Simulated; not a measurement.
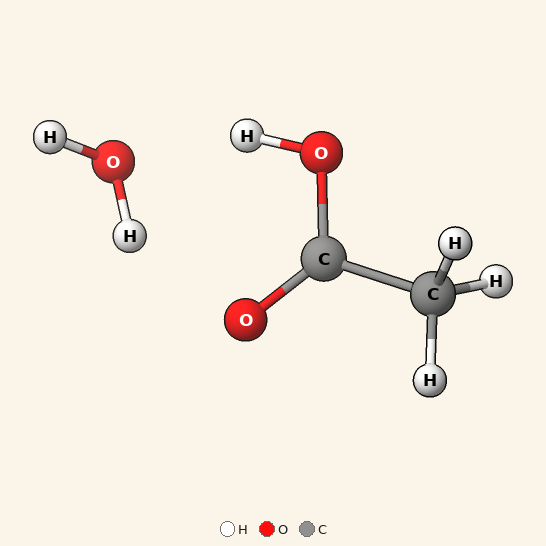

The geometry was computed by an optimisation with PBE0-D4/def2-TZVP. Properties computed with RKS PBE0-D4/def2-SVP.

Q: Estimate the dispersion correction.

A: −12.3 kJ/mol.

The PBE0-D4/def2-SVP run behind this (11 atoms in its input) took 0.35 s (wall time) on 4 threads of AMD EPYC 9R45. The host was shared, and the program was a development build.
